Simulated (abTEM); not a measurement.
# SnSe: tilting the beam through the 200 reflection

SnSe (space group Fm3̄m, No. 225), with a = 5.994 Å. A beam of 200 keV electrons is tilted in steps through the Bragg condition of 200 (1.0 on the axis, a tilt of 4.18 mrad), in a multislice simulation (abTEM) with the atoms at rest. It is also turned 37 mrad off the zone axis [001], so that at the Bragg condition 68 % or more of the intensity stays in the row of reflections through the direct beam and 200.

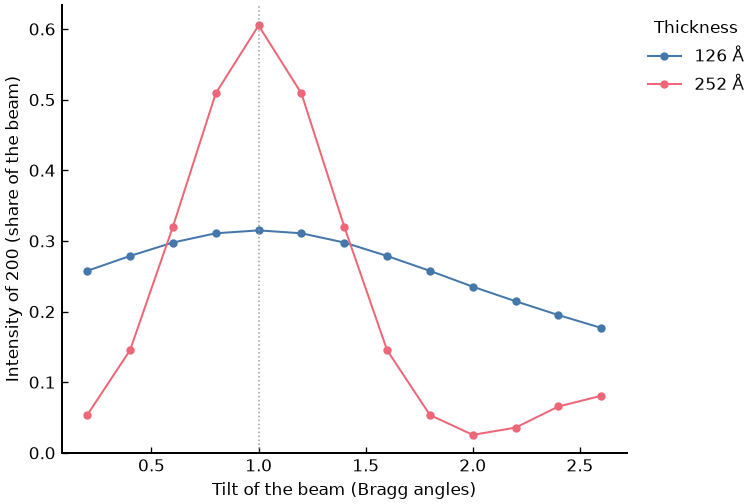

Behind 126 Å the curve is a single broad hump of 31 %. Behind 252 Å the highest value shown is 60 %, at the Bragg condition.

Cost of the run (abTEM, rocking curves, SnSe): 56 s of wall time on 1 thread of Arm Neoverse N1, shared host.
